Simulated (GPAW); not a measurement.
# Property calculation, with input and output: AlNH3S

The run: property calculation of AlNH3S, multiplicity 2. Method and program: PBE/real-space grid, UKS, scalar-relativistic datasets (GPAW 26.7.0).

The geometry comes from this level: PBE0-D4/def2-TZVP.

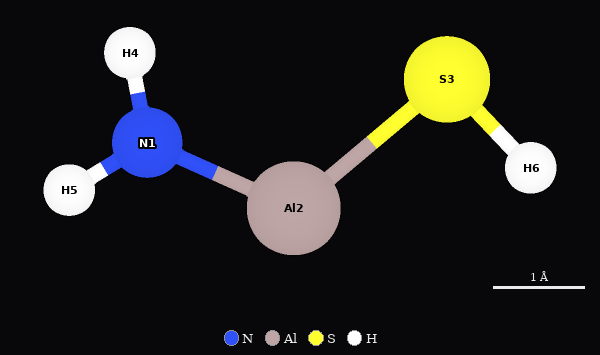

**Figure 1.** The structure (ball-and-stick view, seen on its broad side; atoms are numbered from 1 in the order of the input). Sticks mark near contacts. Bond lengths as drawn: Al–N 1.77 Å, Al–S 2.21 Å, H–N 1.01 Å and H–S 1.34 Å.

Input file (run.py)
```python
import numpy as np
from ase.io.zmatrix import parse_zmatrix
from ase.units import Debye
from gpaw import GPAW

# Set up the molecule
zmat = """
N
Al 1 r2
S 2 r3 1 a3
H 1 r4 2 a4 3 d4
H 1 r5 4 a5 2 d5
H 3 r6 2 a6 1 d6
"""
values = dict(r2=1.770351, r3=2.208091, a3=115.80184, r4=1.00867, a4=125.06116, d4=0.00204, r5=1.006767, a5=110.42426, d5=179.98796, r6=1.342675, a6=93.3814, d6=-179.98624)
atoms = parse_zmatrix(zmat, defs=values)
atoms.center(vacuum=4.5)
atoms.set_initial_magnetic_moments([0.333333, 0.333333, 0.333333, 0.0, 0.0, 0.0])

# Ground state
dft = GPAW(mode='fd',
           h=0.18,
           xc='PBE',
           maxiter=150,
           occupations={'name': 'fermi-dirac', 'width': 0.0, 'fixmagmom': True},
           symmetry='off',
           txt='-')
atoms.calc = dft

energy = atoms.get_potential_energy()
print(f'Energy = {energy:.5f} eV')
forces = atoms.get_forces()
print('Forces (eV/Ang)')
for symbol, f in zip(atoms.symbols, forces):
    print(f'{symbol:2} {f[0]:9.4f} {f[1]:9.4f} {f[2]:9.4f}')
dipole = atoms.get_dipole_moment() / Debye
print(f'Dipole = {np.linalg.norm(dipole):.3f} D')
print('Moments:', atoms.get_magnetic_moments().round(3))
```

Run on 1 thread of AMD EPYC (Zen 3), 189 GiB of memory available, shared host.

Launch command:
```bash
python run.py > run.log
```

What the program printed
```
__  _  _
 | _ |_)|_||  |
 |__||  | ||/\| - 26.7.0

units:  Angstrom and eV
cores:  1
OpenMP: False

Versions:
  Python: 3.12.14
  ASE:    3.29.0
  Numpy:  2.5.5
  Scipy:  1.18.1
  Libxc:  7.0.0

Input parameters:
  mode=FD(),
  h=0.18,
  maxiter=150,
  occupations=Occupations(name='fermi-dirac', width=0.0, fixmagmom=True),
  symmetry=Symmetry(point_group=False, time_reversal=False),
  xc=XC(name='PBE')

Diagonalizing LCAO Hamiltonian
Converting LCAO to fd mode
        .--------------------------------.
       /|                                |
      / |                                |
     /  |                                |
    /   |                                |
   /    |                                |
  /     |                                |
 *      |                                |
 |      |               S  H             |
 |      |       HN   Al                  |
 |      |      H                         |
 |      .--------------------------------.
 |     /                                /
 |    /                                /
 |   /                                /
 |  /                                /
 | /                                /
 |/                                /
 *--------------------------------*

Atoms  # Å, Bohr magnetons
|   | symbol |        x |        y |        z |    initial magnetic moments |
|---|--------|----------|----------|----------|-----------------------------|
| 0 |      N | 5.079431 | 5.329558 | 4.500322 | ( 0.0000,  0.0000,  0.3333) |
| 1 |     Al | 6.849782 | 5.329558 | 4.500322 | ( 0.0000,  0.0000,  0.3333) |
| 2 |      S | 7.810876 | 7.317513 | 4.500322 | ( 0.0000,  0.0000,  0.3333) |
| 3 |      H | 4.500000 | 6.155194 | 4.500292 | ( 0.0000,  0.0000,  0.0000) |
| 4 |      H | 4.508981 | 4.500000 | 4.500550 | ( 0.0000,  0.0000,  0.0000) |
| 5 |      H | 9.052058 | 6.805416 | 4.500000 | ( 0.0000,  0.0000,  0.0000) |

Unit cell  # Å
| periodic |         x |         y |        z |   lengths |    angles |
|----------|-----------|-----------|----------|-----------|-----------|
|       no | 13.552058 |  0.000000 | 0.000000 | 13.552058 | 90.000000 |
|       no |  0.000000 | 11.817513 | 0.000000 | 11.817513 | 90.000000 |
|       no |  0.000000 |  0.000000 | 9.000550 |  9.000550 | 90.000000 |

Number of symmetries: 1
Symmetry operations  # r_c * U_cc + t_c -> r_c
|   | kind |            matrix            |
|---|------|------------------------------|
| 0 |  E   |  1, 0, 0,  0, 1, 0,  0, 0, 1 |

BZ-sampling:
  Number of BZ points: 1
  Number of IBZ points: 1

  Monkhorst-Pack size: [1, 1, 1]
  Monkhorst-Pack shift: [0, 0, 0]

K-points  # in reciprocal-cell coordinates
|   |                                coordinates |     weight |
|---|--------------------------------------------|------------|
| 0 | (  0.00000000,   0.00000000,   0.00000000) | 1.00000000 |

Uniform wave function grid shape: (np.int64(75), np.int64(63), np.int64(51))
Spin-components: 2 (collinear spins)
Bands:           15
Projectors:      24
Spin-degeneracy: 1
Datatype:        float64

  Storage: CPU
  Wave functions: 57_834_000 bytes (57_834_000 per core)

Parallelization:
  kpt:    1
  domain: 1
  band:   1

Density:
  Valence electrons: 17.0
  Components: 2
  Grid points: [76 64 52]
  Charge: 0.0  # |e|

Potential:
  Grid points: [76 64 52]

species:
  N:
    name:    Nitrogen
    Z:       7.0
    valence: 5
    core:    2
    charge:  0.0  # [|e|]
    file:    N.PBE.gz
    compensation charges:
      type: gauss
      rc: 0.18  # [Å]
      lmax: 2
    cutoffs:
      filter: 1.11  # [Å]
      core: 0.96  # [Å]
    projectors
    | kind |    occ | energy [eV] | rcut [Å] |
    |------|--------|-------------|----------|
    |   2s |  2.000 |     -18.583 |    0.603 |
    |   2p |  3.000 |      -7.089 |    0.529 |
    |    s |        |       8.629 |    0.603 |
    |    p |        |      20.123 |    0.529 |
    |    d |        |       0.000 |    0.577 |

    Using partial waves for N as LCAO basis

  Al:
    name:    Aluminium
    Z:       13.0
    valence: 3
    core:    10
    charge:  0.0  # [|e|]
    file:    Al.PBE.gz
    compensation charges:
      type: gauss
      rc: 0.34  # [Å]
      lmax: 2
    cutoffs:
      filter: 1.91  # [Å]
      core: 2.36  # [Å]
    projectors
    | kind |    occ | energy [eV] | rcut [Å] |
    |------|--------|-------------|----------|
    |   3s |  2.000 |      -7.753 |    1.085 |
    |   3p |  1.000 |      -2.712 |    1.085 |
    |    s |        |      19.459 |    1.085 |
    |    p |        |      24.499 |    1.085 |
    |    d |        |       0.000 |    1.085 |

    Using partial waves for Al as LCAO basis

  S:
    name:    Sulfur
    Z:       16.0
    valence: 6
    core:    10
    charge:  0.0  # [|e|]
    file:    S.PBE.gz
    compensation charges:
      type: gauss
      rc: 0.24  # [Å]
      lmax: 2
    cutoffs:
      filter: 1.77  # [Å]
      core: 1.66  # [Å]
    projectors
    | kind |    occ | energy [eV] | rcut [Å] |
    |------|--------|-------------|----------|
    |   3s |  2.000 |     -17.254 |    0.974 |
    |   3p |  4.000 |      -7.008 |    0.979 |
    |    s |        |       9.957 |    0.974 |
    |    p |        |      20.203 |    0.979 |
    |    d |        |       0.000 |    0.900 |

    Using partial waves for S as LCAO basis

  H:
    name:    Hydrogen
    Z:       1.0
    valence: 1
    core:    0
    charge:  0.0  # [|e|]
    file:    H.PBE.gz
    compensation charges:
      type: gauss
      rc: 0.15  # [Å]
      lmax: 2
    cutoffs:
      filter: 0.85  # [Å]
      core: 0.53  # [Å]
    projectors
    | kind |    occ | energy [eV] | rcut [Å] |
    |------|--------|-------------|----------|
    |   1s |  1.000 |      -6.494 |    0.476 |
    |    s |        |      20.717 |    0.476 |
    |    p |        |       0.000 |    0.476 |

    Using partial waves for H as LCAO basis

Reference energy: -18980.235153  # eV

eigensolver:
  PPCG
  Converge bands: occupied
  niter=2

density mixing:
  MSR1-Mixer
  Pratt-step length: 0.05
  Maximum mixing coefficient: 0.75
  Old densities: 10
  SVD Regularization: 0.005
  Good broyden scale: 1.0
  Trust region scale: 1.0
  Backstep threshold: 4.0
  History deletion threshold: 6.0
  Fourier metric: weight=20.0, sigma=0.015

occupation numbers:
  Fixed magnetic moment: 1.000
  # Zero width

FastPoissonSolver using
    Stencil: 6*3+1=19 point O(h^6) finite-difference Laplacian
    FFT axes: []
    FST axes: [np.int64(2), np.int64(1), np.int64(0)]

xc functional:
  name: PBE with 2 nearest neighbor stencil
interpolation: tri-quintic # 5. degree polynomial

Initialization done in: 9.786 s

convergence criteria:
- Maximum [total energy] change in last 3 cyles: 0.0005 eV / valence electron
- Maximum integral of absolute [dens]ity change: 0.0001 electrons / valence electron
- Maximum integral of absolute [eigenst]ate change: 4e-08 eV^2 / valence electron
maximum number of iterations: 150

SCF iterations
|iter     |     time |      energy | eigst |  dens |  magmom |
|---------|----------|-------------|-------|-------|---------|
|iter:   1| 00:00:17 |  -30.000328 | +1.06 |       |  +0.9852|
|iter:   2| 00:00:27 |  -29.200721 | +0.00 | -0.52 |  +0.9860|
|iter:   3| 00:00:36 |  -26.712996 | +0.51 | -0.56 |  +0.9943|
|iter:   4| 00:00:46 |  -26.675082 | +0.07 | -1.03 |  +0.9968|
|iter:   5| 00:00:55 |  -26.685999 | -1.03 | -1.29 |  +0.9992|
|iter:   6| 00:01:07 |  -26.688217 | -1.61 | -1.80 |  +0.9999|
|iter:   7| 00:01:19 |  -26.688418c| -2.59 | -2.26 |  +0.9999|
|iter:   8| 00:01:29 |  -26.688612c| -3.01 | -2.56 |  +1.0000|
|iter:   9| 00:01:40 |  -26.688616c| -3.81 | -3.05 |  +1.0000|
|iter:  10| 00:01:50 |  -26.688622c| -4.33 | -3.41 |  +1.0000|
|iter:  11| 00:02:01 |  -26.688623c| -5.18 | -3.95 |  +1.0000|
|iter:  12| 00:02:12 |  -26.688623c| -5.71 | -4.31c|  +1.0000|
|iter:  13| 00:02:23 |  -26.688623c| -6.28 | -4.64c|  +1.0000|
|iter:  14| 00:02:33 |  -26.688623c| -6.98 | -5.06c|  +1.0000|
|iter:  15| 00:02:44 |  -26.688623c| -7.35 | -5.31c|  +1.0000|
|iter:  16| 00:02:50 |  -26.688623c| -7.74c| -5.68c|  +1.0000|

Converged in 16 steps
SCF loop duration: 160.436 s (10.027 s/step)
Energy contributions relative to reference atoms: (reference = -18980.235153)

Energy contributions:
  Kinetic:          31.334713
  Coulomb:         -32.812292
  Zero:              0.533445
  External:          0.000000
  Xc:              -25.744489
  Entropy:           0.000000
  Spinorbit:         0.000000
  ----------------------------
  Free energy:     -26.688623
  Extrapolated:    -26.688623

dipole moment: (-0.158259, -0.265083, 0.000019)  # |e|*Ang

Total magnetic moment: (0.000000, 0.000000, 0.999999)

Local magnetic moments
|        x |        y |         z |
|----------|----------|-----------|
| 0.000000 | 0.000000 |  0.017931 |  # N    0
| 0.000000 | 0.000000 |  0.215769 |  # Al   1
| 0.000000 | 0.000000 |  0.069178 |  # S    2
| 0.000000 | 0.000000 |  0.005702 |  # H    3
| 0.000000 | 0.000000 | -0.000345 |  # H    4
| 0.000000 | 0.000000 |  0.001405 |  # H    5

Fermi levels: -4.866, -3.318
Eigenvalues  # (at kpt = [0.000, 0.000, 0.000])
| band index |      eig [eV] | occ [0-1] |      eig [eV] | occ [0-1] |
|------------|---------------|-----------|---------------|-----------|
|          0 |       -20.649 |     1.000 |       -20.607 |     1.000 |
|          1 |       -17.878 |     1.000 |       -17.778 |     1.000 |
|          2 |       -11.918 |     1.000 |       -11.876 |     1.000 |
|          3 |       -10.861 |     1.000 |       -10.684 |     1.000 |
|          4 |        -9.757 |     1.000 |        -9.667 |     1.000 |
|          5 |        -8.110 |     1.000 |        -7.853 |     1.000 |
|          6 |        -6.694 |     1.000 |        -6.633 |     1.000 |
|          7 |        -6.088 |     1.000 |        -6.070 |     1.000 |
|          8 |        -4.866 |     1.000 |        -3.318 |     0.000 |
|          9 |        -1.553 |     0.000 |        -0.750 |     0.000 |
|         10 |        -0.836 |     0.000 |        -0.738 |     0.000 |
|         11 |        -0.524 |     0.000 |        -0.261 |     0.000 |
|         12 |         0.055 |     0.000 |         0.538 |     0.000 |
|         13 |         0.664 |     0.000 |         0.800 |     0.000 |
|         14 |         0.869 |     0.000 |         1.258 |     0.000 |

Gap: 1.204 eV
Transition (v -> c):
  (s=1, k=0, n=7, [0.00, 0.00, 0.00]) -> (s=0, k=0, n=8, [0.00, 0.00, 0.00])
No difference between direct/indirect transitions
vacuum-level: 0.000  # V
Energy = -26.68862 eV

Forces  # eV/Ang
|        x |        y |        z |
|----------|----------|----------|
| -0.00760 |  0.01606 | -0.00011 |  # N    0
|  0.33722 | -0.23374 | -0.00002 |  # Al   1
| -0.10234 |  0.37861 |  0.00022 |  # S    2
| -0.24130 |  0.29339 | -0.00005 |  # H    3
| -0.22553 | -0.30272 |  0.00010 |  # H    4
|  0.24275 | -0.11332 | -0.00004 |  # H    5

Force computation time: 0.355  # s
Forces (eV/Ang)
N    -0.0076    0.0161   -0.0001
Al    0.3372   -0.2337   -0.0000
S    -0.1023    0.3786    0.0002
H    -0.2413    0.2934   -0.0000
H    -0.2255   -0.3027    0.0001
H     0.2427   -0.1133   -0.0000
Dipole = 1.483 D
Moments: [ 0.018  0.216  0.069  0.006 -0.     0.001]
```

Summary

```tsv
quantity	value
outcome	converged
energy relative to the program's reference atoms	−26.6886 eV
largest force	0.410 eV/Å
dipole moment	1.48 D
wall time	2.9 min
peak memory	0.88 GiB
```
